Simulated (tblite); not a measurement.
# C6H7BCl2Si: geometry relaxation

- system: C6H7BCl2Si, SMILES C=C1[SiH2]C=CC=C1B(Cl)Cl
- method: GFN2-xTB geometry optimisation, gas phase (tblite 0.8.0)

It belongs to a series of runs on one base structure; here: SiH2 inserted into a C-C bond.

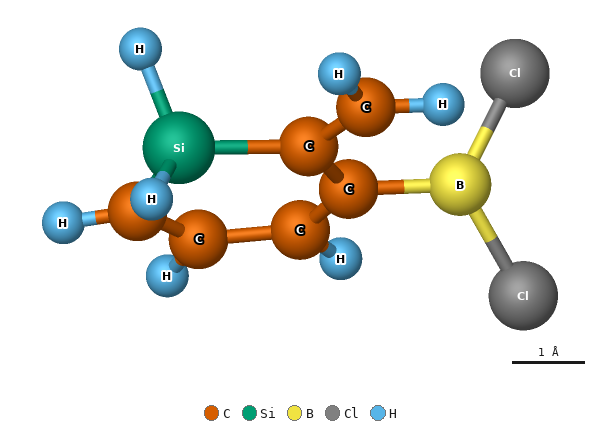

The input geometry (ball-and-stick view, seen at a tilt).

Input:
```
{"job": {"kind": "relax", "xc": "GFN2-xTB", "basis": "xTB"}, "charge": 0, "multiplicity": 1}
C      0.191300    -2.146000    -0.472600
C     -0.166600    -0.929400    -0.200800
Si    -1.902200    -0.469600     0.138900
C     -1.775300     1.346600     0.458100
C     -0.616900     1.937200     0.433900
C      0.654000     1.355700     0.139100
C      0.858200     0.101900    -0.132300
B      2.333100    -0.350300    -0.410300
Cl     3.349900     0.674500    -1.580800
Cl     3.311900    -1.111700     0.975300
H     -0.545800    -2.970600    -0.535400
H      1.211200    -2.457300    -0.669500
H     -2.383700    -1.139500     1.372500
H     -2.778400    -0.765000    -1.022700
H     -2.647700     1.897600     0.692500
H     -0.632800     3.024000     0.650500
H      1.532800     2.013900     0.153900
```

The first line tells a small driver script what to run in tblite; the rest is the geometry in Å.

Launch command:
```bash
OMP_NUM_THREADS=1 python <driver script> task.json out
```

The program's output:
```
step      E/eV     max force
  0    -773.66170    3.732
  1    -774.01645    2.195
  2    -774.22372    1.368
  3    -774.33797    0.778
  4    -774.35956    0.641
  5    -774.39325    0.451
  6    -774.40614    0.392
  7    -774.41686    0.256
  8    -774.42271    0.246
  9    -774.42715    0.172
 10    -774.43046    0.160
 11    -774.43388    0.149
 12    -774.43694    0.133
 13    -774.43899    0.114
 14    -774.44029    0.098
 15    -774.44165    0.101
 16    -774.44360    0.144
 17    -774.44613    0.151
 18    -774.44871    0.142
 19    -774.45098    0.102
 20    -774.45298    0.098
 21    -774.45452    0.104
 22    -774.45544    0.061
 23    -774.45595    0.051
 24    -774.45642    0.055
 25    -774.45706    0.068
 26    -774.45774    0.065
 27    -774.45825    0.043
 28    -774.45860    0.048
 29    -774.45897    0.050
 30    -774.45948    0.067
 31    -774.46005    0.058
 32    -774.46056    0.056
 33    -774.46099    0.056
 34    -774.46150    0.059
 35    -774.46216    0.080
 36    -774.46288    0.073
 37    -774.46361    0.063
 38    -774.46452    0.073
 39    -774.46586    0.107
 40    -774.46783    0.138
 41    -774.47028    0.132
 42    -774.47284    0.133
 43    -774.47522    0.119
 44    -774.47735    0.127
 45    -774.47857    0.122
 46    -774.47938    0.113
 47    -774.48040    0.071
 48    -774.48108    0.054
 49    -774.48192    0.063
 50    -774.48283    0.068
 51    -774.48371    0.077
 52    -774.48445    0.071
 53    -774.48521    0.069
 54    -774.48615    0.070
 55    -774.48707    0.071
 56    -774.48768    0.072
 57    -774.48807    0.064
 58    -774.48844    0.051
 59    -774.48887    0.058
 60    -774.48924    0.059
 61    -774.48952    0.040
 62    -774.48976    0.044
 63    -774.49003    0.038
 64    -774.49040    0.058
 65    -774.49093    0.075
 66    -774.49162    0.071
 67    -774.49237    0.074
 68    -774.49310    0.073
 69    -774.49388    0.082
 70    -774.49492    0.089
 71    -774.49644    0.099
 72    -774.49840    0.106
 73    -774.50048    0.109
 74    -774.50254    0.101
 75    -774.50430    0.115
 76    -774.50366    0.218
 77    -774.50677    0.091
 78    -774.50792    0.079
 79    -774.51143    0.087
 80    -774.51362    0.155
 81    -774.51566    0.110
 82    -774.51734    0.067
 83    -774.51803    0.063
 84    -774.51866    0.062
 85    -774.51945    0.052
 86    -774.51994    0.070
 87    -774.52051    0.058
 88    -774.52094    0.036
 89    -774.52147    0.045
 90    -774.52185    0.041
 91    -774.52214    0.027
 92    -774.52234    0.024
 93    -774.52251    0.029
 94    -774.52271    0.031
 95    -774.52300    0.037
 96    -774.52338    0.035
 97    -774.52374    0.033
 98    -774.52394    0.024
 99    -774.52403    0.022
100    -774.52410    0.020
101    -774.52417    0.017
102    -774.52424    0.017
103    -774.52431    0.019
104    -774.52438    0.021
105    -774.52446    0.025
106    -774.52456    0.028
107    -774.52465    0.024
108    -774.52473    0.022
109    -774.52479    0.023
110    -774.52487    0.025
111    -774.52495    0.024
112    -774.52504    0.024
113    -774.52516    0.023
114    -774.52529    0.020
115    -774.52541    0.018
116    -774.52547    0.014
117    -774.52549    0.012
118    -774.52550    0.008
```

Trajectory as extended XYZ (Å, eV, eV/Å), 6 of the 119 frames kept, from step=0 to step=118:
```
17
Properties=species:S:1:pos:R:3:forces:R:3 step=0 energy=-773.66170
C     0.1913   -2.1460   -0.4726    0.0140  -3.1430  -0.6900
C    -0.1666   -0.9294   -0.2008    0.3810   1.5430   0.3550
Si   -1.9022   -0.4696    0.1389   -1.7020  -0.3200   0.2410
C    -1.7753    1.3466    0.4581   -1.4070  -1.3380  -0.0670
C    -0.6169    1.9372    0.4339    1.2040   2.6010   0.3850
C     0.6540    1.3557    0.1391    0.1770   2.9040   0.5000
C     0.8582    0.1019   -0.1323    1.0450  -3.3900  -1.1600
B     2.3331   -0.3503   -0.4103    2.1450   1.1870   0.8850
Cl    3.3499    0.6745   -1.5808   -0.9220  -1.2560   0.9640
Cl    3.3119   -1.1117    0.9753   -0.8950   0.4560  -1.5070
H    -0.5458   -2.9706   -0.5354    0.5180   0.6300   0.0680
H     1.2112   -2.4573   -0.6695   -0.0020   0.1290   0.0070
H    -2.3837   -1.1395    1.3725    0.0120   0.0300  -0.2330
H    -2.7784   -0.7650   -1.0227    0.1360   0.0230   0.2310
H    -2.6477    1.8976    0.6925   -0.6240   0.4770   0.1270
H    -0.6328    3.0240    0.6505    0.4380  -0.4970  -0.1260
H     1.5328    2.0139    0.1539   -0.5220  -0.0360   0.0190
17
Properties=species:S:1:pos:R:3:forces:R:3 step=24 energy=-774.45642
C     0.2213   -2.1803   -0.4881    0.0020  -0.0050  -0.0050
C    -0.0954   -0.9283   -0.1419   -0.0380  -0.0070   0.0140
Si   -1.9060   -0.4833    0.1818   -0.0100   0.0180   0.0180
C    -1.8218    1.3581    0.4873   -0.0360  -0.0150  -0.0040
C    -0.6575    2.0162    0.4158   -0.0160  -0.0030   0.0050
C     0.6205    1.4244    0.1218    0.0150   0.0270  -0.0110
C     0.9239    0.1174   -0.0934   -0.0200  -0.0340  -0.0380
B     2.4464   -0.2366   -0.2747   -0.0020  -0.0090  -0.0110
Cl    3.3703    0.5116   -1.5229   -0.0060   0.0330   0.0300
Cl    3.2732   -1.2988    0.8001   -0.0300  -0.0190   0.0030
H    -0.5345   -2.9447   -0.5399   -0.0170  -0.0260  -0.0020
H     1.2228   -2.4937   -0.7331    0.0500  -0.0010  -0.0120
H    -2.4312   -1.2020    1.3518    0.0090   0.0020  -0.0140
H    -2.7315   -0.7761   -1.0010    0.0300  -0.0150   0.0270
H    -2.7172    1.9161    0.7225    0.0020  -0.0010   0.0160
H    -0.6336    3.0840    0.6014    0.0380   0.0270  -0.0260
H     1.4434    2.1281    0.1026    0.0280   0.0270   0.0110
17
Properties=species:S:1:pos:R:3:forces:R:3 step=47 energy=-774.48040
C     0.2087   -2.1874   -0.5269   -0.0230   0.0100  -0.0590
C    -0.0968   -0.9442   -0.1399    0.0070   0.0010  -0.0140
Si   -1.8921   -0.4991    0.2666    0.0150  -0.0130   0.0060
C    -1.8105    1.3521    0.5026   -0.0190   0.0030  -0.0070
C    -0.6639    2.0202    0.3182    0.0080   0.0100   0.0330
C     0.6082    1.4252    0.0162   -0.0080   0.0130  -0.0460
C     0.9205    0.1087   -0.1506    0.0030   0.0080   0.0700
B     2.4478   -0.2318   -0.2257   -0.0230   0.0110  -0.0120
Cl    3.5295    0.7776   -1.1162   -0.0080   0.0070   0.0170
Cl    3.1460   -1.5288    0.6726    0.0100   0.0000   0.0070
H    -0.5272   -2.9734   -0.5157   -0.0400   0.0230  -0.0180
H     1.1852   -2.4683   -0.8863    0.0140  -0.0270   0.0330
H    -2.3989   -1.1709    1.4691    0.0280  -0.0270   0.0080
H    -2.7526   -0.8095   -0.8859    0.0130  -0.0320   0.0180
H    -2.6938    1.9070    0.7833   -0.0180   0.0180  -0.0130
H    -0.6392    3.0971    0.4424    0.0010   0.0180  -0.0080
H     1.4222    2.1377   -0.0337    0.0410  -0.0230  -0.0160
17
Properties=species:S:1:pos:R:3:forces:R:3 step=71 energy=-774.49644
C     0.1672   -2.1613   -0.6308   -0.0330   0.0210  -0.0310
C    -0.0960   -0.9365   -0.1676    0.0250   0.0050   0.0540
Si   -1.8636   -0.5080    0.3572    0.0410  -0.0540   0.0040
C    -1.8192    1.3582    0.4578   -0.0240  -0.0750   0.0230
C    -0.6771    2.0209    0.2256   -0.0360   0.0140   0.0290
C     0.6064    1.4199   -0.0099    0.0000   0.0600   0.0110
C     0.9351    0.1020   -0.1288    0.0220  -0.0080  -0.0190
B     2.4633   -0.2329   -0.1482   -0.0200  -0.0600   0.0600
Cl    3.6046    0.8971   -0.7859   -0.0070  -0.0100  -0.0090
Cl    3.1211   -1.6540    0.5892   -0.0560   0.0550  -0.0320
H    -0.6164   -2.8964   -0.6775   -0.0100  -0.0950  -0.0080
H     1.1320   -2.4742   -0.9925    0.0200   0.0220  -0.0270
H    -2.2028   -1.1206    1.6493   -0.0130   0.0110  -0.0010
H    -2.8047   -0.9488   -0.6822   -0.0040   0.0050   0.0270
H    -2.7124    1.9129    0.7131    0.0560   0.0270  -0.0770
H    -0.6670    3.1035    0.2635    0.0190   0.0550   0.0150
H     1.4225    2.1302   -0.0423    0.0190   0.0280  -0.0180
17
Properties=species:S:1:pos:R:3:forces:R:3 step=94 energy=-774.52271
C     0.1212   -2.0579   -0.8518    0.0030   0.0150  -0.0100
C    -0.0946   -0.9349   -0.1647    0.0040   0.0130   0.0050
Si   -1.7875   -0.5365    0.5680   -0.0060  -0.0130   0.0120
C    -1.8342    1.3242    0.3313    0.0030  -0.0100  -0.0030
C    -0.7028    2.0030    0.0921    0.0050  -0.0040  -0.0040
C     0.6097    1.4184    0.0188   -0.0040   0.0230  -0.0210
C     0.9439    0.0997   -0.0654    0.0020   0.0080  -0.0150
B     2.4530   -0.2796    0.0007    0.0010   0.0070  -0.0080
Cl    3.6828    0.8958   -0.3161   -0.0090  -0.0020   0.0020
Cl    2.9933   -1.8420    0.4940   -0.0040  -0.0130   0.0270
H    -0.6489   -2.8041   -0.9494   -0.0020  -0.0020  -0.0130
H     1.0510   -2.2665   -1.3557    0.0100  -0.0230  -0.0080
H    -1.8783   -0.9052    1.9884   -0.0100   0.0170  -0.0040
H    -2.8477   -1.1892   -0.2072    0.0100  -0.0010   0.0070
H    -2.7644    1.8703    0.4029    0.0160   0.0100   0.0220
H    -0.7261    3.0820   -0.0224   -0.0060  -0.0210   0.0010
H     1.4227    2.1345    0.0265   -0.0110  -0.0050   0.0110
17
Properties=species:S:1:pos:R:3:forces:R:3 step=118 energy=-774.52550
C     0.1216   -2.0425   -0.8882    0.0020   0.0020  -0.0020
C    -0.0942   -0.9323   -0.1809    0.0000  -0.0010   0.0010
Si   -1.7748   -0.5431    0.5841    0.0020  -0.0030  -0.0060
C    -1.8304    1.3168    0.3430    0.0060   0.0040   0.0020
C    -0.7078    1.9991    0.0741    0.0000  -0.0010   0.0060
C     0.6072    1.4220   -0.0098    0.0010  -0.0010   0.0000
C     0.9431    0.1035   -0.0805   -0.0020  -0.0030   0.0010
B     2.4461   -0.2856    0.0228    0.0000  -0.0010   0.0040
Cl    3.6958    0.8638   -0.3016   -0.0040   0.0050  -0.0030
Cl    2.9460   -1.8376    0.5909   -0.0020  -0.0040   0.0010
H    -0.6450   -2.7912   -0.9975    0.0020   0.0060   0.0040
H     1.0511   -2.2391   -1.3992    0.0020  -0.0030  -0.0030
H    -1.8445   -0.8961    2.0090    0.0000   0.0000   0.0020
H    -2.8414   -1.2060   -0.1712   -0.0060  -0.0050   0.0000
H    -2.7575    1.8636    0.4423    0.0000   0.0010  -0.0010
H    -0.7404    3.0768   -0.0443    0.0020   0.0000  -0.0020
H     1.4181    2.1400   -0.0028   -0.0020   0.0040  -0.0020
```

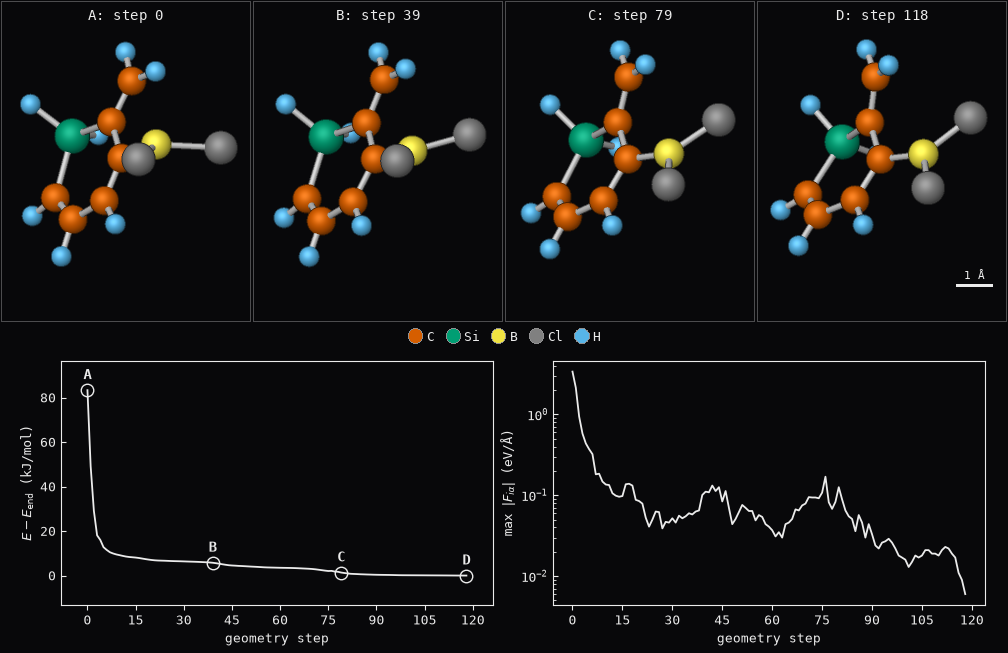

Frames of the relaxation (ball-and-stick view, seen at a tilt) above the curves, on which the letters mark them (steps are counted from 0).

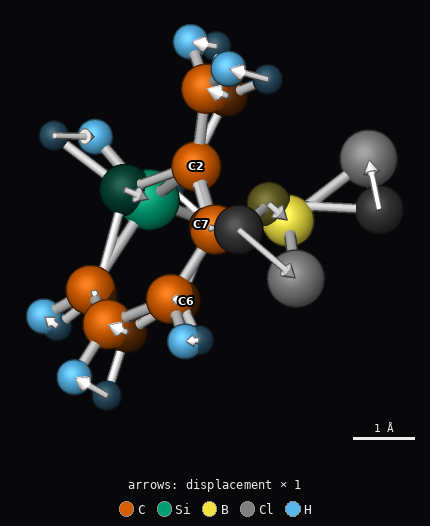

Start (faint) and end (solid) with the displacements as white arrows, at true length (ball-and-stick view, seen at a tilt). The two geometries are laid on each other by the best rigid fit. The energy falls by 83.3 kJ/mol in 118 geometry steps. The largest force component goes from 3.4 to 0.006 eV/Å. Cl9 moves most after the best rigid fit: 1.33 Å. By element the largest moves are Cl 1.33 Å, H 0.97 Å, Si 0.47 Å, B 0.45 Å, C 0.43 Å. Distances before and after: B8–Cl10 1.859 → 1.727 Å, C6–C7 1.299 → 1.362 Å, C2–Si3 1.827 → 1.887 Å, C4–C5 1.300 → 1.341 Å. Among the angles that change: C2–C7–C6 125.7° → 120.8°, C4–C5–H16 115.4° → 120.2°, C2–C7–B8 116.7° → 120.7°. (Atoms are counted from 1 in the order of the input.)

Results in brief:

| quantity | value |
| --- | --- |
| outcome | converged |
| total energy | −774.5255 eV |
| hardware | 1 CPU thread, shared host |
| wall time | 1.4 s |
| peak memory | 0.18 GiB |

Hardware: one thread of Arm Neoverse V1. The machine was shared with other jobs.
